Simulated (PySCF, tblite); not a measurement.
# CH3O2S−: protonation, NMR shifts, part 2 of 3

tblite 0.8.0 and PySCF 2.14.0. Atoms count from 0. The steps go on from the part before.

## Step 8: Infrared spectrum with GFN2-xTB

The job: settings as JSON, then the geometry in Å.

```
{"job": {"kind": "ir", "xc": "GFN2-xTB", "basis": "xTB"}, "charge": 0, "multiplicity": 1}
C     -0.747860    -0.151658    -0.191936
S      1.039245     0.268191    -0.284729
O      1.419495    -0.846886     0.915538
O      1.167583     1.598179     0.275070
H     -1.105269     0.094554     0.800761
H     -0.858858    -1.210938    -0.388702
H     -1.274226     0.433671    -0.938263
H      2.311369    -0.712305     1.244508
```

The log of the run:

```text
mode    cm-1     km/mol
  1      99.7      5.00
  2     193.4     94.89
  3     280.1      6.58
  4     340.3     24.93
  5     423.2     66.13
  6     670.2    196.85
  7     692.9    134.07
  8     844.9     16.80
  9     874.7     35.72
 10     963.5    163.20
 11    1182.5    370.64
 12    1276.1     10.02
 13    1435.2      6.19
 14    1437.9      4.89
 15    3061.2      3.97
 16    3078.4      5.58
 17    3087.5      6.70
 18    3594.5     29.89
ZPE 140.777  H(298)-E 158.212  G(298)-E 65.948 kJ/mol  S 309.45 J/(mol K)
```

Which atoms move in the most intense modes:

| cm⁻¹ | km/mol | atoms |
| --- | --- | --- |
| 193 | 94.9 | H7 74 % |
| 423 | 66.1 | O3 36 %, O2 30 %, S1 22 % |
| 670 | 196.8 | S1 34 %, C0 33 %, O2 23 % |
| 693 | 134.1 | O2 37 %, S1 29 %, C0 20 % |
| 875 | 35.7 | H5 38 %, H4 28 %, C0 19 % |
| 964 | 163.2 | H7 72 %, O2 10 % |
| 1182 | 370.6 | O3 65 %, S1 34 % |
| 3594 | 29.9 | H7 94 % |

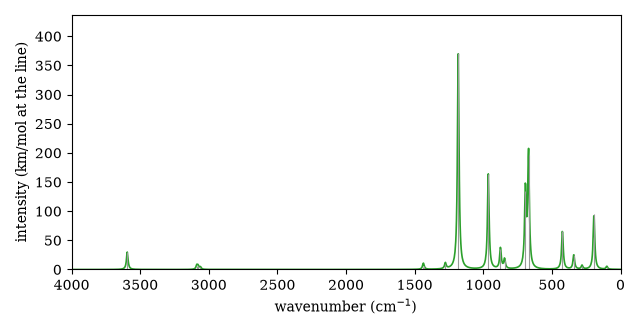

The infrared spectrum from these modes, unscaled. Lines are broadened to a width of 14 cm⁻¹ (Lorentzian).

## Step 9: Relaxing the molecule at PBE0-D3(BJ)/ma-def2-SVP

This step treats CH4O2S, `C[S@@](=O)O`.

The job, as its differences from that of step 8:

```diff
@@ -1,2 +1,2 @@
-{"job": {"kind": "ir", "xc": "GFN2-xTB", "basis": "xTB"}, "charge": 0, "multiplicity": 1}
+{"job": {"xc": "PBE0", "basis": "ma-def2-SVP", "d3": "d3bj", "grid": 1, "kind": "geom"}, "charge": 0, "multiplicity": 1}
 C     -0.747860    -0.151658    -0.191936
```

The log of the run:

```text
step   0  E = -588.49878510  max force = 0.041909
step   1  E = -588.50046390  max force = 0.008619
step   2  E = -588.50229484  max force = 0.004726
step   3  E = -588.50244731  max force = 0.002072
step   4  E = -588.50248522  max force = 0.000484
step   5  E = -588.50248902  max force = 0.000193
optimisation converged
```

Wall time 40 s (1 thread of Intel Xeon at 2.50GHz, shared host); peak memory 0.41 GiB.

Along the way:

| step | energy from step 0 (eV) | largest force component (eV/Å) |
| --- | --- | --- |
| 0 | 0.0000 | 2.1550 |
| 1 | -0.0457 | 0.4432 |
| 2 | -0.0955 | 0.2430 |
| 3 | -0.0997 | 0.1065 |
| 4 | -0.1007 | 0.0249 |
| 5 | -0.1008 | 0.0099 |

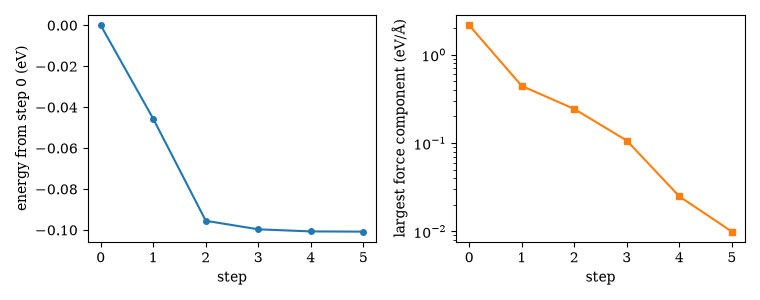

Energy and force, step by step.

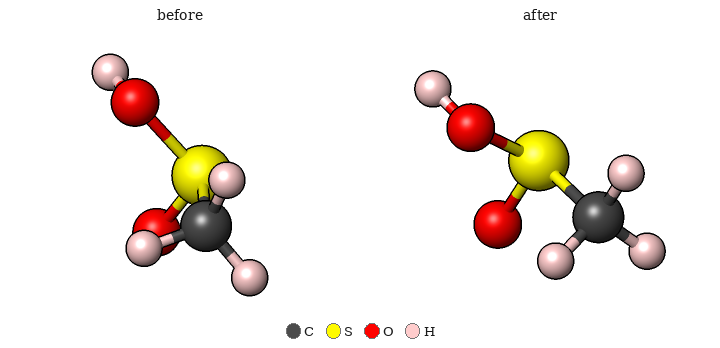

Before and after, at one scale.

Close pairs (by a distance rule), those that changed most:

| bond | before (Å) | after (Å) | change (Å) |
| --- | --- | --- | --- |
| C0–S1 | 1.838 | 1.796 | -0.042 |
| S1–O3 | 1.449 | 1.485 | +0.036 |
| C0–H4 | 1.083 | 1.099 | +0.015 |
| C0–H5 | 1.083 | 1.098 | +0.015 |
| C0–H6 | 1.085 | 1.098 | +0.013 |
| O2–H7 | 0.960 | 0.968 | +0.008 |
| S1–O2 | 1.682 | 1.684 | +0.002 |

The final coordinates are the input of the step that follows.

| at the end point | value |
| --- | --- |
| point group (found at 0.08 Å tolerance) | C1 |
| rotational constants (GHz, main isotopes) | 7.606, 7.246, 4.424 |
| dipole moment (D) | 2.94 |

## Step 10: Harmonic vibrations (CH4O2S): PBE0-D3(BJ)/ma-def2-SVP

The job: settings as JSON, then the geometry in Å.

```
{"job": {"xc": "PBE0", "basis": "ma-def2-SVP", "d3": "d3bj", "grid": 2, "kind": "hessian"}, "charge": 0, "multiplicity": 1}
C     -0.406755    -0.057439    -0.630123
S      1.167071     0.128156     0.214627
O      0.665249    -0.875363     1.470173
O      1.212906     1.530429     0.700219
H     -1.196618     0.254762     0.066870
H     -0.537615    -1.102732    -0.939550
H     -0.375763     0.607958    -1.503216
H      1.426265    -1.008084     2.053401
```

The log of the run:

```text
coarse grid: 7368 points
cycle   1  E = -588.2544840578  dE =  6.808e-01  |g| = 9.316e-01  |ddm| = 3.026e+00
cycle   2  E = -587.6100477882  dE =  6.444e-01  |g| = 1.984e+00  |ddm| = 3.034e+00
cycle   3  E = -588.4046408289  dE = -7.946e-01  |g| = 3.501e-01  |ddm| = 2.436e+00
cycle   4  E = -588.4273080042  dE = -2.267e-02  |g| = 1.240e-01  |ddm| = 3.975e-01
cycle   5  E = -588.4301073066  dE = -2.799e-03  |g| = 3.081e-02  |ddm| = 1.161e-01
cycle   6  E = -588.4303327086  dE = -2.254e-04  |g| = 6.920e-03  |ddm| = 3.616e-02
cycle   7  E = -588.4303449374  dE = -1.223e-05  |g| = 8.566e-04  |ddm| = 8.234e-03
cycle   8  E = -588.4303451475  dE = -2.101e-07  |g| = 1.712e-04  |ddm| = 1.706e-03
final grid: 66864 points
cycle   9  E = -588.5024422212  dE = -1.285e-05  |g| = 7.983e-03  |ddm| = 2.893e-02
cycle  10  E = -588.5024234666  dE =  1.875e-05  |g| = 1.227e-02  |ddm| = 1.856e-02
cycle  11  E = -588.5024558784  dE = -3.241e-05  |g| = 1.857e-03  |ddm| = 1.185e-02
cycle  12  E = -588.5024565687  dE = -6.903e-07  |g| = 3.771e-04  |ddm| = 1.961e-03
cycle  13  E = -588.5024565929  dE = -2.427e-08  |g| = 1.528e-04  |ddm| = 4.536e-04
cycle  14  E = -588.5024565978  dE = -4.872e-09  |g| = 2.782e-05  |ddm| = 1.568e-04
cycle  15  E = -588.5024565980  dE = -1.949e-10  |g| = 5.852e-06  |ddm| = 3.685e-05
cycle  16  E = -588.5024565980  dE = -6.594e-12  |g| = 9.204e-07  |ddm| = 9.188e-06
converged SCF energy = -588.5024565980

mode    cm-1
  1     188.5
  2     277.0
  3     318.5
  4     357.1
  5     444.3
  6     704.7
  7     728.2
  8     938.1
  9     947.1
 10    1122.0
 11    1180.9
 12    1305.6
 13    1417.7
 14    1422.8
 15    3073.6
 16    3209.7
 17    3212.7
 18    3837.3
ZPE 147.654  H(298)-E 163.920  G(298)-E 74.334 kJ/mol  S 300.47 J/(mol K)
```

It took 3 min on 1 thread of Intel Xeon at 2.50GHz, shared host; peak memory 1.4 GiB.

Zero-point energy 147.65 kJ/mol (xTB gave 140.78).

## Step 11: Single point (CH4O2S): wB97X-D3(BJ)/ma-def2-TZVP

Geometry: PBE0-D3(BJ)/ma-def2-SVP.

The job, as its differences from that of step 10:

```diff
@@ -1,2 +1,2 @@
-{"job": {"xc": "PBE0", "basis": "ma-def2-SVP", "d3": "d3bj", "grid": 2, "kind": "hessian"}, "charge": 0, "multiplicity": 1}
+{"job": {"kind": "sp", "xc": "wB97X", "basis": "ma-def2-TZVP", "d3": "d3bj", "grid": 2}, "charge": 0, "multiplicity": 1}
 C     -0.406755    -0.057439    -0.630123
```

The log of the run:

```text
coarse grid: 7368 points
cycle   1  E = -589.0927119735  dE =  6.915e-01  |g| = 9.697e-01  |ddm| = 2.127e+00
cycle   2  E = -588.9546153098  dE =  1.381e-01  |g| = 1.349e+00  |ddm| = 1.408e+00
cycle   3  E = -589.2726407643  dE = -3.180e-01  |g| = 1.355e-01  |ddm| = 8.330e-01
cycle   4  E = -589.2751126252  dE = -2.472e-03  |g| = 7.230e-02  |ddm| = 1.058e-01
cycle   5  E = -589.2760370807  dE = -9.245e-04  |g| = 9.883e-03  |ddm| = 4.505e-02
cycle   6  E = -589.2760663939  dE = -2.931e-05  |g| = 2.541e-03  |ddm| = 1.327e-02
cycle   7  E = -589.2760689789  dE = -2.585e-06  |g| = 9.900e-04  |ddm| = 4.288e-03
final grid: 66864 points
cycle   8  E = -589.2816624565  dE = -2.869e-05  |g| = 4.870e-03  |ddm| = 2.026e-02
cycle   9  E = -589.2816622547  dE =  2.019e-07  |g| = 5.021e-03  |ddm| = 5.018e-03
cycle  10  E = -589.2816664812  dE = -4.227e-06  |g| = 7.208e-04  |ddm| = 2.839e-03
cycle  11  E = -589.2816665696  dE = -8.837e-08  |g| = 2.516e-04  |ddm| = 5.805e-04
cycle  12  E = -589.2816665837  dE = -1.420e-08  |g| = 1.079e-04  |ddm| = 2.609e-04
cycle  13  E = -589.2816665866  dE = -2.808e-09  |g| = 2.943e-05  |ddm| = 8.896e-05
converged SCF energy = -589.2816665866
```

Wall time 15 s (1 thread of Intel Xeon at 2.50GHz, shared host); peak memory 0.63 GiB.

## Step 12: Protonation: wB97X-D3(BJ)/ma-def2-TZVP

This step combines the energies above: geometries from PBE0-D3(BJ)/ma-def2-SVP, zero-point and thermal terms from PBE0-D3(BJ)/ma-def2-SVP.

The job: settings as JSON, then the geometry in Å.

```
{"job": {"kind": "pa", "geom": {"xc": "PBE0", "basis": "ma-def2-SVP", "d3": "d3bj", "grid": 1}, "hess": 1, "level": {"xc": "wB97X", "basis": "ma-def2-TZVP", "d3": "d3bj"}}, "charge": -1, "multiplicity": 1}
C     -0.723477    -0.166701    -0.169457
S      1.090576     0.147489    -0.342603
O      1.647321    -0.878432     0.641918
O      1.174882     1.582029     0.173874
H     -0.954210    -0.011688     0.896376
H     -0.944856    -1.203968    -0.464707
H     -1.280459     0.549313    -0.793129
```

Output (the driver's rows laid out field by field):

```text
protonation site by site, wB97X-D3(BJ)/ma-def2-TZVP // PBE0-D3(BJ)/ma-def2-SVP

row 1
  formula                 CH4O2S
  charge                  0
  multiplicity            1
  smiles                  C[S@@](=O)O
  kept                    yes
  pieces                  1
  point_group             C1
  atom                    2
  element                 O
  electronic              1438.99
  enthalpy                1411.47
  free_energy             1381.5
  share_gas               1.0
```

Wall time 7.3 min (1 thread of Intel Xeon at 2.50GHz, shared host); peak memory 0.63 GiB.

Energy given off on adding a proton (kJ/mol, gas phase, 298 K for the thermal columns):

| site | product | electronic | enthalpy | free energy |
| --- | --- | --- | --- | --- |
| O2 | C[S@@](=O)O | 1439.0 | 1411.5 | 1381.5 |

## Step 13: NMR shifts: GIAO PBE0/pcSseg-1

The job: settings as JSON, then the geometry in Å.

```
{"job": {"kind": "nmr", "xc": "PBE0", "basis": "pcSseg-1", "pop": false}, "charge": -1, "multiplicity": 1}
C     -0.723477    -0.166701    -0.169457
S      1.090576     0.147489    -0.342603
O      1.647321    -0.878432     0.641918
O      1.174882     1.582029     0.173874
H     -0.954210    -0.011688     0.896376
H     -0.944856    -1.203968    -0.464707
H     -1.280459     0.549313    -0.793129
```

With the program's defaults for keys left out, this is: GIAO PBE0/pcSseg-1 NMR shielding, non-relativistic, gas phase.

The log of the run:

```text
coarse grid: 6744 points
cycle   1  E = -587.8528363778  dE =  6.740e-01  |g| = 1.161e+00  |ddm| = 2.688e+00
cycle   2  E = -587.1001482295  dE =  7.527e-01  |g| = 2.240e+00  |ddm| = 4.780e+00
cycle   3  E = -588.1012367931  dE = -1.001e+00  |g| = 1.994e-01  |ddm| = 3.800e+00
cycle   4  E = -588.1091406573  dE = -7.904e-03  |g| = 1.014e-01  |ddm| = 2.891e-01
cycle   5  E = -588.1116758434  dE = -2.535e-03  |g| = 1.614e-02  |ddm| = 9.835e-02
cycle   6  E = -588.1117375349  dE = -6.169e-05  |g| = 4.292e-03  |ddm| = 2.600e-02
cycle   7  E = -588.1117416627  dE = -4.128e-06  |g| = 5.792e-04  |ddm| = 7.341e-03
final grid: 61488 points
cycle   8  E = -588.1587199235  dE = -4.027e-06  |g| = 1.024e-02  |ddm| = 1.964e-02
cycle   9  E = -588.1586815920  dE =  3.833e-05  |g| = 1.711e-02  |ddm| = 2.787e-02
cycle  10  E = -588.1587400509  dE = -5.846e-05  |g| = 1.568e-03  |ddm| = 1.825e-02
cycle  11  E = -588.1587405291  dE = -4.782e-07  |g| = 2.287e-04  |ddm| = 1.447e-03
cycle  12  E = -588.1587405426  dE = -1.353e-08  |g| = 7.470e-05  |ddm| = 3.272e-04
cycle  13  E = -588.1587405435  dE = -8.761e-10  |g| = 3.966e-05  |ddm| = 9.249e-05
cycle  14  E = -588.1587405438  dE = -2.827e-10  |g| = 1.144e-05  |ddm| = 4.452e-05
converged SCF energy = -588.1587405438

GIAO shielding tensors (ppm)
atom      isotropic    diamagn.    paramagn.     s11        s22        s33       span
  0 C      131.203     254.608    -123.406    101.973    108.942    182.692     80.720
  1 S       65.453    1049.004    -983.551    -53.005     68.281    181.083    234.088
  2 O      113.177     402.288    -289.111      3.984     80.360    255.186    251.202
  3 O      113.203     402.279    -289.076      4.206     79.803    255.598    251.392
  4 H       30.206      31.706      -1.500     28.081     31.017     31.522      3.442
  5 H       30.160      31.863      -1.702     27.904     28.409     34.169      6.265
  6 H       30.163      31.863      -1.700     27.901     28.413     34.174      6.273
```

Run time: 10 s. Hardware: 1 thread of Intel Xeon at 2.50GHz, shared host; peak memory 0.44 GiB.

No reference compound was run at this level, so shieldings alone are listed. Atoms listed in one row are averaged.

| atoms | environment | σ (ppm) |
| --- | --- | --- |
| C0 | methyl carbon bonded to S | 131.2 |
| H4, H5, H6 | hydrogen on a methyl carbon bonded to S | 30.18 |
| S1 | sulfur bonded to C, 2 O | 65 |
| O2, O3 | oxygen of an anionic S–O group | 113.2 |

## Step 14: NMR shifts (CH4O2S): GIAO PBE0/pcSseg-1

The job: settings as JSON, then the geometry in Å.

```
{"job": {"kind": "nmr", "xc": "PBE0", "basis": "pcSseg-1", "pop": false}, "charge": 0, "multiplicity": 1}
C     -0.406755    -0.057439    -0.630123
S      1.167071     0.128156     0.214627
O      0.665249    -0.875363     1.470173
O      1.212906     1.530429     0.700219
H     -1.196618     0.254762     0.066870
H     -0.537615    -1.102732    -0.939550
H     -0.375763     0.607958    -1.503216
H      1.426265    -1.008084     2.053401
```

Method: GIAO PBE0/pcSseg-1 NMR shielding, non-relativistic, gas phase.

The log of the run:

```text
coarse grid: 7368 points
cycle   1  E = -588.4845772085  dE =  7.107e-01  |g| = 9.995e-01  |ddm| = 2.703e+00
cycle   2  E = -587.8437280185  dE =  6.408e-01  |g| = 2.035e+00  |ddm| = 2.760e+00
cycle   3  E = -588.6425405160  dE = -7.988e-01  |g| = 3.831e-01  |ddm| = 2.298e+00
cycle   4  E = -588.6691298152  dE = -2.659e-02  |g| = 1.227e-01  |ddm| = 3.706e-01
cycle   5  E = -588.6716289728  dE = -2.499e-03  |g| = 3.110e-02  |ddm| = 9.895e-02
cycle   6  E = -588.6718471415  dE = -2.182e-04  |g| = 8.424e-03  |ddm| = 3.125e-02
cycle   7  E = -588.6718638698  dE = -1.673e-05  |g| = 1.423e-03  |ddm| = 7.712e-03
cycle   8  E = -588.6718643352  dE = -4.654e-07  |g| = 3.122e-04  |ddm| = 2.137e-03
final grid: 66864 points
cycle   9  E = -588.7176443366  dE = -1.279e-05  |g| = 8.509e-03  |ddm| = 1.680e-02
cycle  10  E = -588.7176241572  dE =  2.018e-05  |g| = 1.306e-02  |ddm| = 1.697e-02
cycle  11  E = -588.7176580530  dE = -3.390e-05  |g| = 1.981e-03  |ddm| = 1.126e-02
cycle  12  E = -588.7176587764  dE = -7.234e-07  |g| = 3.862e-04  |ddm| = 1.648e-03
cycle  13  E = -588.7176587999  dE = -2.345e-08  |g| = 1.593e-04  |ddm| = 3.899e-04
cycle  14  E = -588.7176588049  dE = -5.004e-09  |g| = 3.151e-05  |ddm| = 1.491e-04
cycle  15  E = -588.7176588051  dE = -2.240e-10  |g| = 5.937e-06  |ddm| = 2.574e-05
converged SCF energy = -588.7176588051

GIAO shielding tensors (ppm)
atom      isotropic    diamagn.    paramagn.     s11        s22        s33       span
  0 C      137.721     254.504    -116.783    108.559    121.525    183.078     74.519
  1 S       17.352    1049.789   -1032.437   -243.587     91.804    203.838    447.424
  2 O      149.875     393.923    -244.047      6.074    190.626    252.927    246.853
  3 O       91.223     397.242    -306.019   -158.372     38.773    393.267    551.639
  4 H       28.293      30.067      -1.774     26.080     26.943     31.857      5.777
  5 H       28.859      29.624      -0.765     25.703     26.948     33.926      8.223
  6 H       29.116      29.539      -0.423     26.479     26.951     33.919      7.440
  7 H       27.825      30.640      -2.814     22.998     23.802     36.676     13.678
```

It took 13 s on 1 thread of Intel Xeon at 2.50GHz, shared host; peak memory 0.46 GiB.

No reference compound was run at this level, so shieldings alone are listed. Atoms listed in one row are averaged.

| atoms | environment | σ (ppm) |
| --- | --- | --- |
| C0 | methyl carbon bonded to S | 137.7 |
| H7 | hydrogen on an oxygen bonded to S | 27.83 |
| H4, H5, H6 | hydrogen on a methyl carbon bonded to S | 28.76 |
| S1 | sulfur bonded to C, 2 O | 17 |
| O3 | S=O oxygen | 91.2 |
| O2 | oxygen bonded to S, H | 149.9 |

## Step 15: Spectra of the species

The job: settings as JSON, then the geometry in Å.

```
{"job": {"kind": "pa", "geom": {"xc": "PBE0", "basis": "ma-def2-SVP", "d3": "d3bj", "grid": 1}, "hess": 1, "level": {"xc": "wB97X", "basis": "ma-def2-TZVP", "d3": "d3bj"}, "spectra": true}, "charge": -1, "multiplicity": 1}
C     -0.723477    -0.166701    -0.169457
S      1.090576     0.147489    -0.342603
O      1.647321    -0.878432     0.641918
O      1.174882     1.582029     0.173874
H     -0.954210    -0.011688     0.896376
H     -0.944856    -1.203968    -0.464707
H     -1.280459     0.549313    -0.793129
```

The log of the run:

```text
nmr C[S@](=O)[O-] -1: GIAO PBE0/pcSseg-1 NMR shielding, non-relativistic, gas phase
nmr C[S@@](=O)O +0: GIAO PBE0/pcSseg-1 NMR shielding, non-relativistic, gas phase
```

It took 23 s on 1 thread of Intel Xeon at 2.50GHz, shared host; peak memory 0.46 GiB.

This step only lists the spectra that were run on the species above.

## Step 16: Single point (CH3O2S−): LC-wPBE/6-311++G(2d,2p)

Geometry: PBE0-D3(BJ)/ma-def2-SVP.

The job: settings as JSON, then the geometry in Å.

```
{"job": {"kind": "sp", "xc": "LC-wPBE", "basis": "6-311++G(2d,2p)", "grid": 2}, "charge": -1, "multiplicity": 1}
C     -0.723477    -0.166701    -0.169457
S      1.090576     0.147489    -0.342603
O      1.647321    -0.878432     0.641918
O      1.174882     1.582029     0.173874
H     -0.954210    -0.011688     0.896376
H     -0.944856    -1.203968    -0.464707
H     -1.280459     0.549313    -0.793129
```

The log of the run:

```text
coarse grid: 6744 points
cycle   1  E = -588.1209599514  dE =  6.417e-01  |g| = 1.223e+00  |ddm| = 2.281e+00
cycle   2  E = -587.8824566077  dE =  2.385e-01  |g| = 1.731e+00  |ddm| = 2.391e+00
cycle   3  E = -588.4058818856  dE = -5.234e-01  |g| = 6.993e-02  |ddm| = 1.471e+00
cycle   4  E = -588.4071531796  dE = -1.271e-03  |g| = 2.657e-02  |ddm| = 1.158e-01
cycle   5  E = -588.4073657152  dE = -2.125e-04  |g| = 8.937e-03  |ddm| = 7.264e-02
cycle   6  E = -588.4073960160  dE = -3.030e-05  |g| = 2.419e-03  |ddm| = 2.649e-02
cycle   7  E = -588.4073996190  dE = -3.603e-06  |g| = 7.689e-04  |ddm| = 1.588e-02
final grid: 61488 points
cycle   8  E = -588.4182873418  dE = -5.524e-05  |g| = 8.747e-03  |ddm| = 2.267e-02
cycle   9  E = -588.4182895397  dE = -2.198e-06  |g| = 5.019e-03  |ddm| = 7.370e-03
cycle  10  E = -588.4182925375  dE = -2.998e-06  |g| = 1.621e-03  |ddm| = 3.626e-03
cycle  11  E = -588.4182929827  dE = -4.451e-07  |g| = 2.595e-04  |ddm| = 1.114e-03
cycle  12  E = -588.4182930040  dE = -2.134e-08  |g| = 1.036e-04  |ddm| = 5.011e-04
cycle  13  E = -588.4182930145  dE = -1.047e-08  |g| = 2.690e-05  |ddm| = 3.795e-04
cycle  14  E = -588.4182930155  dE = -9.703e-10  |g| = 1.099e-05  |ddm| = 1.832e-04
converged SCF energy = -588.4182930155
```

Run time: 23 s. Hardware: 1 thread of Intel Xeon at 2.50GHz, shared host; peak memory 0.54 GiB.

[end of part 2 of 3]
